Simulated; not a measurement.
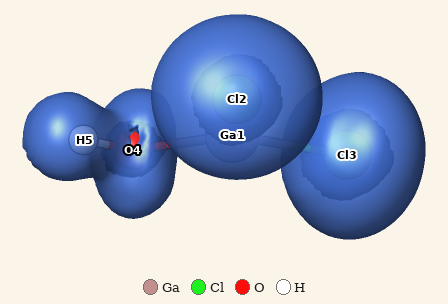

Figure 1: Cl2GaHO. Isosurface of the electron localisation function at 0.75 (blue), seen from one side. Only the valence region is drawn (cores and ρ < 0.01 e/Å³ removed).

Level of theory: RKS PBE0/def2-SVP.

Input file:

```
crystal:
  periodic: [false, false, false]
  atoms:
    - { symbol: Ga, position_ang: [0.0, 0.0, 0.0] }
    - { symbol: Cl, position_ang: [0.0, 0.0, 2.24] }
    - { symbol: Cl, position_ang: [1.9398, 0.0, -1.12] }
    - { symbol: O, position_ang: [-1.5501, 0.0, -0.895] }
    - { symbol: H, position_ang: [-2.0598, -0.8467, -0.6865] }
basis:
  gaussian: { orbitals: def2-SVP }
hamiltonian:
  xc: pbe0
relax:
  f_tol: 0.02
  max_steps: 40
output:
  orbitals: {}
```

Run with:

```sh
dft run input.yaml --threads 1 --pin off --max-ram 2048MiB --backend cpu --events-out ev --progress --plain --runs-dir out
```

The fields are those of the run's last geometry, not of the input's.

> What do the ELF domains correspond to?

The ELF exceeds this value in two regions wrapped around Cl (the valence shell of each) and one joined region spread over several atoms (H, O), in which their bonds and any lone pairs are merged.

Values along some short contacts:
Ga–O (1.76 Å): the ELF peaks at about 0.85 in the valence shell of O, 0.6 Å from its nucleus, and is about 0.25 at the midpoint. Ga–Cl (2.12 Å): the ELF peaks at about 0.80 in the valence shell of Cl, 0.8 Å from its nucleus, and is about 0.55 at the midpoint.

The PBE0/def2-SVP relaxation behind this (5 atoms in its input) took 31 s of wall time on one thread of Arm Neoverse V1, with a peak memory of 0.19 GiB. The host was shared, so the time is rough. The program was a development build.
